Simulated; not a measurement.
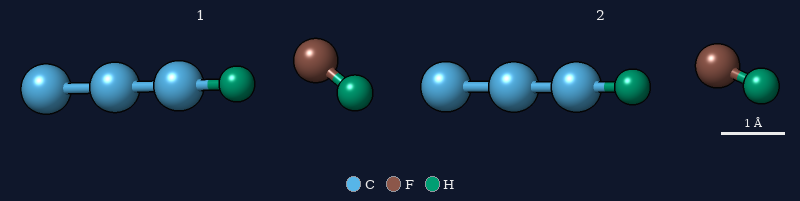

Two geometries of C3H2F (charge +1), drawn at one scale. One is the start of a relaxation, the other its converged end. A ball-and-stick model, seen at a tilt.

These are results of RKS PBE0-D4/def2-TZVP, not measurements. (force threshold 0.005 eV/Å; at most 200 steps)

**Which of the two is the end point?**

Structure 2 is the relaxed one. Over 6 geometry steps the energy falls by 6.89 kJ/mol. The largest force component goes from 1.4 to 0.0044 eV/Å. The largest move after the best rigid fit is that of an H atom, 0.16 Å. By element the largest moves are H 0.16 Å, F 0.09 Å, C 0.05 Å. Some distances before and after: C–H 1.139 → 1.102 Å, C–C 1.259 → 1.232 Å, C–C 1.351 → 1.333 Å, F–H 0.943 → 0.928 Å. The run took 13 s on 2 threads of Arm Neoverse V1 (shared host).
